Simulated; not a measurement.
Run report: BHF$_{2}$, molecular dynamics (part 1 of 5)

- system: BHF$_{2}$
- method: RKS B3LYP-D4/6-31G*

It belongs to a series of runs on one base structure; here: dynamics from the highest image of the converged band. Figures and captions count atoms from 1; the log counts them from 0 in places.

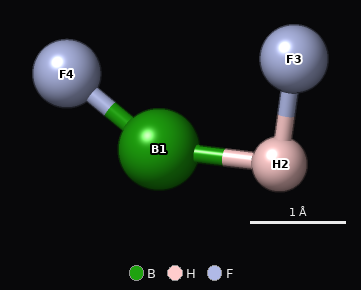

*The structure as given in the input (ball-and-stick view, seen at a tilt; atoms are numbered from 1 in the order of the input).*

Bond lengths as drawn: B–F 1.27 Å, B–H 1.36 Å and F–H 1.16 Å.

Input file
```yaml
crystal:
  periodic: [false, false, false]
  atoms:
    - { symbol: B, position_ang: [-0.329564, 8.6e-05, 0.35013] }
    - { symbol: H, position_ang: [0.860208, 7.6e-05, 1.011343] }
    - { symbol: F, position_ang: [1.520344, -0.000128, 0.062129] }
    - { symbol: F, position_ang: [-0.927289, -3.5e-05, -0.774803] }
basis:
  gaussian: { orbitals: "6-31G*" }
hamiltonian:
  xc: b3lyp
  dispersion: d4
md:
  timestep: 0.5
  n_steps: 200
  ensemble: nve
  temperature: 100.0
  initial_velocities: maxwell_boltzmann
  seed: 7339
```

Launch command:
```bash
dft run input.yaml --threads 1 --pin off --max-ram 2048MiB --backend cpu --events-out ev --progress --plain --runs-dir out
```

What the program printed
```
Engine: dft, x86_64-unknown-linux-gnu
Functional definition: B3LYP
  parameter a0 = 0.2
  parameter ax = 0.72
  parameter ac = 0.81
  exchange = (1 - a0 - ax)*slater_x + ax*b88_x + a0*exact_x
  correlation = (1 - ac)*vwn_rpa_c + ac*lyp_c
466 factors; integrals over basis functions are off by at most 5.4e-4 eV
mean field evaluation 1: about -6122.2773 eV, gradient 3.7e1 eV
mean field evaluation 2: about -6111.3615 eV, gradient 8.9e1 eV
mean field evaluation 4: about -6124.4475 eV, gradient 4.8e0 eV
mean field evaluation 8: about -6124.4814 eV, gradient 1.5e-2 eV
mean field -6124.48140904 eV, -225.0705404595 hartree, gradient 4.6e-5 eV, S^2 0.000000; 0 other end points of the search recorded, 0 dependent functions left out
the calculation of the forces begins
reference -6124.48153717 eV, -225.0705451682 hartree; 12, 12 occupied and 35, 35 virtual orbitals, 466 factors
md step     0: t =     0.00 fs  T =   100.0 K  F+E_penalty+E_count = -6124.53076739 eV  E_kin = 0.025852 eV  conserved = -6124.50491539 eV  (23 SCF iters)
these checks for a lower state are left out or cut short: starts, cluster_reference, orbital_swaps, neighbouring_geometries, increment
466 factors; integrals over basis functions are off by at most 5.5e-4 eV
mean field evaluation 16: about -6124.4809 eV, gradient 3.2e-1 eV
mean field -6124.48125091 eV, -225.0705346486 hartree, gradient 7.9e-6 eV, S^2 0.000000; 0 other end points of the search recorded, 0 dependent functions left out
the calculation of the forces begins
reference -6124.48137893 eV, -225.0705393530 hartree; 12, 12 occupied and 35, 35 virtual orbitals, 466 factors
md step     1: t =     0.50 fs  T =    99.4 K  F+E_penalty+E_count = -6124.53062172 eV  E_kin = 0.025708 eV  conserved = -6124.50491341 eV  (22 SCF iters)
[... from here on the SCF iterations and repeated set-up lines of each step are left out, up to the last step ...]
md step     2: t =     1.00 fs  T =    97.9 K  F+E_penalty+E_count = -6124.53021974 eV  E_kin = 0.025311 eV  conserved = -6124.50490835 eV  (22 SCF iters)
md step     3: t =     1.50 fs  T =    95.7 K  F+E_penalty+E_count = -6124.52963848 eV  E_kin = 0.024738 eV  conserved = -6124.50490075 eV  (22 SCF iters)
md step     4: t =     2.00 fs  T =    93.2 K  F+E_penalty+E_count = -6124.52899565 eV  E_kin = 0.024104 eV  conserved = -6124.50489144 eV  (22 SCF iters)
md step     5: t =     2.50 fs  T =    91.1 K  F+E_penalty+E_count = -6124.52843657 eV  E_kin = 0.023555 eV  conserved = -6124.50488137 eV  (21 SCF iters)
md step     6: t =     3.00 fs  T =    89.9 K  F+E_penalty+E_count = -6124.52811912 eV  E_kin = 0.023248 eV  conserved = -6124.50487148 eV  (21 SCF iters)
md step     7: t =     3.50 fs  T =    90.3 K  F+E_penalty+E_count = -6124.52819889 eV  E_kin = 0.023336 eV  conserved = -6124.50486254 eV  (21 SCF iters)
md step     8: t =     4.00 fs  T =    92.7 K  F+E_penalty+E_count = -6124.52881706 eV  E_kin = 0.023962 eV  conserved = -6124.50485502 eV  (21 SCF iters)
md step     9: t =     4.50 fs  T =    97.6 K  F+E_penalty+E_count = -6124.53009305 eV  E_kin = 0.025244 eV  conserved = -6124.50484897 eV  (22 SCF iters)
md step    10: t =     5.00 fs  T =   105.5 K  F+E_penalty+E_count = -6124.53212367 eV  E_kin = 0.027280 eV  conserved = -6124.50484402 eV  (24 SCF iters)
md step    11: t =     5.50 fs  T =   116.6 K  F+E_penalty+E_count = -6124.53498994 eV  E_kin = 0.030151 eV  conserved = -6124.50483924 eV  (24 SCF iters)
md step    12: t =     6.00 fs  T =   131.3 K  F+E_penalty+E_count = -6124.53877213 eV  E_kin = 0.033939 eV  conserved = -6124.50483320 eV  (25 SCF iters)
md step    13: t =     6.50 fs  T =   149.9 K  F+E_penalty+E_count = -6124.54357279 eV  E_kin = 0.038749 eV  conserved = -6124.50482403 eV  (24 SCF iters)
md step    14: t =     7.00 fs  T =   173.1 K  F+E_penalty+E_count = -6124.54954737 eV  E_kin = 0.044738 eV  conserved = -6124.50480944 eV  (24 SCF iters)
md step    15: t =     7.50 fs  T =   201.7 K  F+E_penalty+E_count = -6124.55694088 eV  E_kin = 0.052154 eV  conserved = -6124.50478684 eV  (25 SCF iters)
md step    16: t =     8.00 fs  T =   237.4 K  F+E_penalty+E_count = -6124.56612947 eV  E_kin = 0.061376 eV  conserved = -6124.50475346 eV  (23 SCF iters)
md step    17: t =     8.50 fs  T =   282.2 K  F+E_penalty+E_count = -6124.57766478 eV  E_kin = 0.072958 eV  conserved = -6124.50470641 eV  (24 SCF iters)
md step    18: t =     9.00 fs  T =   339.1 K  F+E_penalty+E_count = -6124.59231964 eV  E_kin = 0.087677 eV  conserved = -6124.50464296 eV  (24 SCF iters)
md step    19: t =     9.50 fs  T =   412.2 K  F+E_penalty+E_count = -6124.61113231 eV  E_kin = 0.106572 eV  conserved = -6124.50456041 eV  (24 SCF iters)
md step    20: t =    10.00 fs  T =   506.7 K  F+E_penalty+E_count = -6124.63544831 eV  E_kin = 0.130992 eV  conserved = -6124.50445666 eV  (24 SCF iters, 3 dispersion substeps)
md step    21: t =    10.50 fs  T =   629.1 K  F+E_penalty+E_count = -6124.66695581 eV  E_kin = 0.162626 eV  conserved = -6124.50433030 eV  (24 SCF iters, 3 dispersion substeps)
md step    22: t =    11.00 fs  T =   787.3 K  F+E_penalty+E_count = -6124.70771147 eV  E_kin = 0.203530 eV  conserved = -6124.50418103 eV  (25 SCF iters, 3 dispersion substeps)
md step    23: t =    11.50 fs  T =   990.8 K  F+E_penalty+E_count = -6124.76015177 eV  E_kin = 0.256142 eV  conserved = -6124.50401017 eV  (24 SCF iters, 3 dispersion substeps)
md step    24: t =    12.00 fs  T =  1250.4 K  F+E_penalty+E_count = -6124.82708285 eV  E_kin = 0.323261 eV  conserved = -6124.50382145 eV  (25 SCF iters, 3 dispersion substeps)
md step    25: t =    12.50 fs  T =  1578.3 K  F+E_penalty+E_count = -6124.91163998 eV  E_kin = 0.408018 eV  conserved = -6124.50362235 eV  (24 SCF iters, 3 dispersion substeps)
md step    26: t =    13.00 fs  T =  1987.4 K  F+E_penalty+E_count = -6125.01720407 eV  E_kin = 0.513779 eV  conserved = -6124.50342514 eV  (24 SCF iters, 3 dispersion substeps)
md step    27: t =    13.50 fs  T =  2491.1 K  F+E_penalty+E_count = -6125.14725806 eV  E_kin = 0.644009 eV  conserved = -6124.50324956 eV  (23 SCF iters, 3 dispersion substeps)
md step    28: t =    14.00 fs  T =  3102.3 K  F+E_penalty+E_count = -6125.30514472 eV  E_kin = 0.802018 eV  conserved = -6124.50312646 eV  (24 SCF iters, 3 dispersion substeps)
md step    29: t =    14.50 fs  T =  3831.7 K  F+E_penalty+E_count = -6125.49367915 eV  E_kin = 0.990579 eV  conserved = -6124.50310018 eV  (24 SCF iters, 3 dispersion substeps)
md step    30: t =    15.00 fs  T =  4685.7 K  F+E_penalty+E_count = -6125.71456978 eV  E_kin = 1.211335 eV  conserved = -6124.50323452 eV  (23 SCF iters, 3 dispersion substeps)
md step    31: t =    15.50 fs  T =  5663.0 K  F+E_penalty+E_count = -6125.96759486 eV  E_kin = 1.463988 eV  conserved = -6124.50360644 eV  (23 SCF iters, 3 dispersion substeps)
md step    32: t =    16.00 fs  T =  6751.2 K  F+E_penalty+E_count = -6126.24959981 eV  E_kin = 1.745311 eV  conserved = -6124.50428868 eV  (22 SCF iters, 3 dispersion substeps)
md step    33: t =    16.50 fs  T =  7923.0 K  F+E_penalty+E_count = -6126.55356109 eV  E_kin = 2.048255 eV  conserved = -6124.50530602 eV  (23 SCF iters, 3 dispersion substeps)
md step    34: t =    17.00 fs  T =  9135.3 K  F+E_penalty+E_count = -6126.86824676 eV  E_kin = 2.361659 eV  conserved = -6124.50658786 eV  (22 SCF iters, 3 dispersion substeps)
md step    35: t =    17.50 fs  T = 10332.3 K  F+E_penalty+E_count = -6127.17906222 eV  E_kin = 2.671107 eV  conserved = -6124.50795492 eV  (22 SCF iters, 3 dispersion substeps)
md step    36: t =    18.00 fs  T = 11453.7 K  F+E_penalty+E_count = -6127.47019832 eV  E_kin = 2.961011 eV  conserved = -6124.50918748 eV  (23 SCF iters, 3 dispersion substeps)
md step    37: t =    18.50 fs  T = 12444.6 K  F+E_penalty+E_count = -6127.72729635 eV  E_kin = 3.217172 eV  conserved = -6124.51012437 eV  (23 SCF iters, 3 dispersion substeps)
md step    38: t =    19.00 fs  T = 13263.0 K  F+E_penalty+E_count = -6127.93946104 eV  E_kin = 3.428741 eV  conserved = -6124.51072031 eV  (23 SCF iters, 3 dispersion substeps)
md step    39: t =    19.50 fs  T = 13882.7 K  F+E_penalty+E_count = -6128.09998000 eV  E_kin = 3.588945 eV  conserved = -6124.51103474 eV  (23 SCF iters, 5 dispersion substeps)
md step    40: t =    20.00 fs  T = 14291.5 K  F+E_penalty+E_count = -6128.20580870 eV  E_kin = 3.694626 eV  conserved = -6124.51118285 eV  (22 SCF iters, 5 dispersion substeps)
md step    41: t =    20.50 fs  T = 14484.2 K  F+E_penalty+E_count = -6128.25574600 eV  E_kin = 3.744467 eV  conserved = -6124.51127927 eV  (23 SCF iters, 5 dispersion substeps)
md step    42: t =    21.00 fs  T = 14455.0 K  F+E_penalty+E_count = -6128.24828804 eV  E_kin = 3.736911 eV  conserved = -6124.51137712 eV  (22 SCF iters, 5 dispersion substeps)
md step    43: t =    21.50 fs  T = 14199.2 K  F+E_penalty+E_count = -6128.18231099 eV  E_kin = 3.670776 eV  conserved = -6124.51153449 eV  (23 SCF iters, 5 dispersion substeps)
md step    44: t =    22.00 fs  T = 13713.7 K  F+E_penalty+E_count = -6128.05702694 eV  E_kin = 3.545260 eV  conserved = -6124.51176674 eV  (23 SCF iters, 5 dispersion substeps)
md step    45: t =    22.50 fs  T = 12993.9 K  F+E_penalty+E_count = -6127.87116212 eV  E_kin = 3.359173 eV  conserved = -6124.51198885 eV  (23 SCF iters, 5 dispersion substeps)
md step    46: t =    23.00 fs  T = 12039.0 K  F+E_penalty+E_count = -6127.62434420 eV  E_kin = 3.112333 eV  conserved = -6124.51201078 eV  (23 SCF iters, 5 dispersion substeps)
md step    47: t =    23.50 fs  T = 10863.6 K  F+E_penalty+E_count = -6127.32005628 eV  E_kin = 2.808461 eV  conserved = -6124.51159509 eV  (23 SCF iters, 5 dispersion substeps)
md step    48: t =    24.00 fs  T =  9510.9 K  F+E_penalty+E_count = -6126.96923432 eV  E_kin = 2.458755 eV  conserved = -6124.51047980 eV  (23 SCF iters, 5 dispersion substeps)
md step    49: t =    24.50 fs  T =  8066.5 K  F+E_penalty+E_count = -6126.59384820 eV  E_kin = 2.085347 eV  conserved = -6124.50850131 eV  (24 SCF iters, 5 dispersion substeps)
md step    50: t =    25.00 fs  T =  6664.5 K  F+E_penalty+E_count = -6126.22868736 eV  E_kin = 1.722897 eV  conserved = -6124.50579016 eV  (23 SCF iters, 5 dispersion substeps)
md step    51: t =    25.50 fs  T =  5476.9 K  F+E_penalty+E_count = -6125.91876259 eV  E_kin = 1.415885 eV  conserved = -6124.50287788 eV  (23 SCF iters, 5 dispersion substeps)
md step    52: t =    26.00 fs  T =  4681.5 K  F+E_penalty+E_count = -6125.71089760 eV  E_kin = 1.210272 eV  conserved = -6124.50062600 eV  (23 SCF iters, 5 dispersion substeps)
md step    53: t =    26.50 fs  T =  4413.2 K  F+E_penalty+E_count = -6125.64079559 eV  E_kin = 1.140893 eV  conserved = -6124.49990256 eV  (22 SCF iters, 5 dispersion substeps)
md step    54: t =    27.00 fs  T =  4715.5 K  F+E_penalty+E_count = -6125.72021385 eV  E_kin = 1.219049 eV  conserved = -6124.50116501 eV  (23 SCF iters, 5 dispersion substeps)
md step    55: t =    27.50 fs  T =  5513.7 K  F+E_penalty+E_count = -6125.92963803 eV  E_kin = 1.425390 eV  conserved = -6124.50424812 eV  (23 SCF iters, 5 dispersion substeps)
md step    56: t =    28.00 fs  T =  6630.8 K  F+E_penalty+E_count = -6126.22264134 eV  E_kin = 1.714189 eV  conserved = -6124.50845234 eV  (23 SCF iters, 5 dispersion substeps)
md step    57: t =    28.50 fs  T =  7831.6 K  F+E_penalty+E_count = -6126.53799454 eV  E_kin = 2.024631 eV  conserved = -6124.51336349 eV  (23 SCF iters, 5 dispersion substeps)
md step    58: t =    29.00 fs  T =  8833.0 K  F+E_penalty+E_count = -6126.80196779 eV  E_kin = 2.283512 eV  conserved = -6124.51845575 eV  (23 SCF iters, 5 dispersion substeps)
md step    59: t =    29.50 fs  T =  9362.9 K  F+E_penalty+E_count = -6126.94349643 eV  E_kin = 2.420501 eV  conserved = -6124.52299566 eV  (23 SCF iters, 5 dispersion substeps)
md step    60: t =    30.00 fs  T =  9217.8 K  F+E_penalty+E_count = -6126.90754904 eV  E_kin = 2.382982 eV  conserved = -6124.52456669 eV  (23 SCF iters, 5 dispersion substeps)
md step    61: t =    30.50 fs  T =  8422.1 K  F+E_penalty+E_count = -6126.69564431 eV  E_kin = 2.177291 eV  conserved = -6124.51835314 eV  (23 SCF iters, 5 dispersion substeps)
md step    62: t =    31.00 fs  T =  7462.9 K  F+E_penalty+E_count = -6126.43152552 eV  E_kin = 1.929315 eV  conserved = -6124.50221059 eV  (21 SCF iters, 5 dispersion substeps)
md step    63: t =    31.50 fs  T =  7270.7 K  F+E_penalty+E_count = -6126.36816322 eV  E_kin = 1.879634 eV  conserved = -6124.48852944 eV  (23 SCF iters, 5 dispersion substeps)
md step    64: t =    32.00 fs  T =  8512.3 K  F+E_penalty+E_count = -6126.69698992 eV  E_kin = 2.200597 eV  conserved = -6124.49639298 eV  (22 SCF iters, 5 dispersion substeps)
md step    65: t =    32.50 fs  T = 10771.0 K  F+E_penalty+E_count = -6127.30323483 eV  E_kin = 2.784522 eV  conserved = -6124.51871302 eV  (23 SCF iters, 5 dispersion substeps)
md step    66: t =    33.00 fs  T = 12883.4 K  F+E_penalty+E_count = -6127.86292207 eV  E_kin = 3.330628 eV  conserved = -6124.53229441 eV  (23 SCF iters, 5 dispersion substeps)
md step    67: t =    33.50 fs  T = 14002.6 K  F+E_penalty+E_count = -6128.15136785 eV  E_kin = 3.619955 eV  conserved = -6124.53141243 eV  (23 SCF iters, 5 dispersion substeps)
md step    68: t =    34.00 fs  T = 14006.3 K  F+E_penalty+E_count = -6128.14464240 eV  E_kin = 3.620913 eV  conserved = -6124.52372944 eV  (23 SCF iters, 5 dispersion substeps)
md step    69: t =    34.50 fs  T = 13200.9 K  F+E_penalty+E_count = -6127.92850272 eV  E_kin = 3.412706 eV  conserved = -6124.51579657 eV  (23 SCF iters, 5 dispersion substeps)
md step    70: t =    35.00 fs  T = 11967.8 K  F+E_penalty+E_count = -6127.60383910 eV  E_kin = 3.093909 eV  conserved = -6124.50993055 eV  (23 SCF iters, 5 dispersion substeps)
md step    71: t =    35.50 fs  T = 10603.2 K  F+E_penalty+E_count = -6127.24759180 eV  E_kin = 2.741150 eV  conserved = -6124.50644142 eV  (23 SCF iters, 5 dispersion substeps)
md step    72: t =    36.00 fs  T =  9283.1 K  F+E_penalty+E_count = -6126.90446223 eV  E_kin = 2.399870 eV  conserved = -6124.50459225 eV  (22 SCF iters, 5 dispersion substeps)
md step    73: t =    36.50 fs  T =  8112.4 K  F+E_penalty+E_count = -6126.60113569 eV  E_kin = 2.097219 eV  conserved = -6124.50391642 eV  (22 SCF iters, 5 dispersion substeps)
md step    74: t =    37.00 fs  T =  7123.6 K  F+E_penalty+E_count = -6126.34547547 eV  E_kin = 1.841586 eV  conserved = -6124.50388981 eV  (22 SCF iters, 5 dispersion substeps)
md step    75: t =    37.50 fs  T =  6313.6 K  F+E_penalty+E_count = -6126.13635798 eV  E_kin = 1.632198 eV  conserved = -6124.50416028 eV  (22 SCF iters, 5 dispersion substeps)
md step    76: t =    38.00 fs  T =  5662.9 K  F+E_penalty+E_count = -6125.96845430 eV  E_kin = 1.463963 eV  conserved = -6124.50449118 eV  (24 SCF iters, 5 dispersion substeps)
md step    77: t =    38.50 fs  T =  5147.8 K  F+E_penalty+E_count = -6125.83555002 eV  E_kin = 1.330802 eV  conserved = -6124.50474759 eV  (24 SCF iters, 5 dispersion substeps)
md step    78: t =    39.00 fs  T =  4749.0 K  F+E_penalty+E_count = -6125.73259123 eV  E_kin = 1.227720 eV  conserved = -6124.50487173 eV  (24 SCF iters, 5 dispersion substeps)
md step    79: t =    39.50 fs  T =  4455.2 K  F+E_penalty+E_count = -6125.65660488 eV  E_kin = 1.151749 eV  conserved = -6124.50485555 eV  (24 SCF iters, 5 dispersion substeps)
md step    80: t =    40.00 fs  T =  4263.3 K  F+E_penalty+E_count = -6125.60686273 eV  E_kin = 1.102144 eV  conserved = -6124.50471829 eV  (24 SCF iters, 5 dispersion substeps)
md step    81: t =    40.50 fs  T =  4178.1 K  F+E_penalty+E_count = -6125.58461773 eV  E_kin = 1.080126 eV  conserved = -6124.50449207 eV  (23 SCF iters, 5 dispersion substeps)
md step    82: t =    41.00 fs  T =  4210.2 K  F+E_penalty+E_count = -6125.59263973 eV  E_kin = 1.088429 eV  conserved = -6124.50421121 eV  (23 SCF iters, 5 dispersion substeps)
md step    83: t =    41.50 fs  T =  4374.1 K  F+E_penalty+E_count = -6125.63470155 eV  E_kin = 1.130793 eV  conserved = -6124.50390860 eV  (24 SCF iters, 5 dispersion substeps)
md step    84: t =    42.00 fs  T =  4686.1 K  F+E_penalty+E_count = -6125.71507761 eV  E_kin = 1.211460 eV  conserved = -6124.50361767 eV  (24 SCF iters, 5 dispersion substeps)
md step    85: t =    42.50 fs  T =  5162.6 K  F+E_penalty+E_count = -6125.83801956 eV  E_kin = 1.334637 eV  conserved = -6124.50338258 eV  (24 SCF iters, 5 dispersion substeps)
md step    86: t =    43.00 fs  T =  5816.9 K  F+E_penalty+E_count = -6126.00706572 eV  E_kin = 1.503791 eV  conserved = -6124.50327445 eV  (24 SCF iters, 5 dispersion substeps)
md step    87: t =    43.50 fs  T =  6655.4 K  F+E_penalty+E_count = -6126.22396502 eV  E_kin = 1.720546 eV  conserved = -6124.50341937 eV  (24 SCF iters, 5 dispersion substeps)
md step    88: t =    44.00 fs  T =  7670.6 K  F+E_penalty+E_count = -6126.48703199 eV  E_kin = 1.982997 eV  conserved = -6124.50403470 eV  (23 SCF iters, 5 dispersion substeps)
md step    89: t =    44.50 fs  T =  8829.7 K  F+E_penalty+E_count = -6126.78821430 eV  E_kin = 2.282651 eV  conserved = -6124.50556284 eV  (23 SCF iters, 5 dispersion substeps)
md step    90: t =    45.00 fs  T = 10042.2 K  F+E_penalty+E_count = -6127.10457693 eV  E_kin = 2.596118 eV  conserved = -6124.50845922 eV  (22 SCF iters, 5 dispersion substeps)
md step    91: t =    45.50 fs  T = 11160.8 K  F+E_penalty+E_count = -6127.39925727 eV  E_kin = 2.885287 eV  conserved = -6124.51396977 eV  (23 SCF iters, 5 dispersion substeps)
md step    92: t =    46.00 fs  T = 11902.6 K  F+E_penalty+E_count = -6127.59961910 eV  E_kin = 3.077055 eV  conserved = -6124.52256420 eV  (23 SCF iters, 5 dispersion substeps)
md step    93: t =    46.50 fs  T = 11854.0 K  F+E_penalty+E_count = -6127.59747011 eV  E_kin = 3.064492 eV  conserved = -6124.53297789 eV  (23 SCF iters, 5 dispersion substeps)
md step    94: t =    47.00 fs  T = 10603.8 K  F+E_penalty+E_count = -6127.27880935 eV  E_kin = 2.741298 eV  conserved = -6124.53751097 eV  (23 SCF iters, 5 dispersion substeps)
md step    95: t =    47.50 fs  T =  8224.0 K  F+E_penalty+E_count = -6126.64761902 eV  E_kin = 2.126081 eV  conserved = -6124.52153806 eV  (23 SCF iters, 5 dispersion substeps)
md step    96: t =    48.00 fs  T =  5897.9 K  F+E_penalty+E_count = -6126.01193808 eV  E_kin = 1.524730 eV  conserved = -6124.48720803 eV  (23 SCF iters, 5 dispersion substeps)
md step    97: t =    48.50 fs  T =  5449.3 K  F+E_penalty+E_count = -6125.88676807 eV  E_kin = 1.408765 eV  conserved = -6124.47800275 eV  (23 SCF iters, 5 dispersion substeps)
md step    98: t =    49.00 fs  T =  7317.5 K  F+E_penalty+E_count = -6126.40123136 eV  E_kin = 1.891733 eV  conserved = -6124.50949840 eV  (23 SCF iters, 5 dispersion substeps)
md step    99: t =    49.50 fs  T =  9936.0 K  F+E_penalty+E_count = -6127.10538577 eV  E_kin = 2.568657 eV  conserved = -6124.53672923 eV  (23 SCF iters, 5 dispersion substeps)
md step   100: t =    50.00 fs  T = 11642.3 K  F+E_penalty+E_count = -6127.54936209 eV  E_kin = 3.009770 eV  conserved = -6124.53959258 eV  (22 SCF iters, 5 dispersion substeps)
md step   101: t =    50.50 fs  T = 11936.1 K  F+E_penalty+E_count = -6127.61598821 eV  E_kin = 3.085733 eV  conserved = -6124.53025556 eV  (23 SCF iters, 5 dispersion substeps)
md step   102: t =    51.00 fs  T = 11124.3 K  F+E_penalty+E_count = -6127.39553657 eV  E_kin = 2.875846 eV  conserved = -6124.51969034 eV  (22 SCF iters, 5 dispersion substeps)
md step   103: t =    51.50 fs  T =  9715.8 K  F+E_penalty+E_count = -6127.02292921 eV  E_kin = 2.511735 eV  conserved = -6124.51119409 eV  (22 SCF iters, 5 dispersion substeps)
md step   104: t =    52.00 fs  T =  8171.3 K  F+E_penalty+E_count = -6126.61751854 eV  E_kin = 2.112435 eV  conserved = -6124.50508340 eV  (23 SCF iters, 5 dispersion substeps)
md step   105: t =    52.50 fs  T =  6824.2 K  F+E_penalty+E_count = -6126.26513921 eV  E_kin = 1.764179 eV  conserved = -6124.50095972 eV  (23 SCF iters, 5 dispersion substeps)
md step   106: t =    53.00 fs  T =  5908.4 K  F+E_penalty+E_count = -6126.02656634 eV  E_kin = 1.527443 eV  conserved = -6124.49912343 eV  (23 SCF iters, 5 dispersion substeps)
md step   107: t =    53.50 fs  T =  5532.9 K  F+E_penalty+E_count = -6125.92989436 eV  E_kin = 1.430365 eV  conserved = -6124.49952944 eV  (23 SCF iters, 5 dispersion substeps)
md step   108: t =    54.00 fs  T =  5674.1 K  F+E_penalty+E_count = -6125.96857900 eV  E_kin = 1.466857 eV  conserved = -6124.50172176 eV  (23 SCF iters, 5 dispersion substeps)
md step   109: t =    54.50 fs  T =  6206.2 K  F+E_penalty+E_count = -6126.10926381 eV  E_kin = 1.604434 eV  conserved = -6124.50483028 eV  (23 SCF iters, 5 dispersion substeps)
md step   110: t =    55.00 fs  T =  6948.3 K  F+E_penalty+E_count = -6126.30419527 eV  E_kin = 1.796284 eV  conserved = -6124.50791132 eV  (22 SCF iters, 5 dispersion substeps)
```

Cost: the B3LYP-D4/6-31G* dynamics run behind this (4 atoms in its input) took 1.8 min of wall time on one thread of AMD EPYC 7R43 (Zen 3), with a peak memory of 0.098 GiB. The host was shared, and the program was a development build.
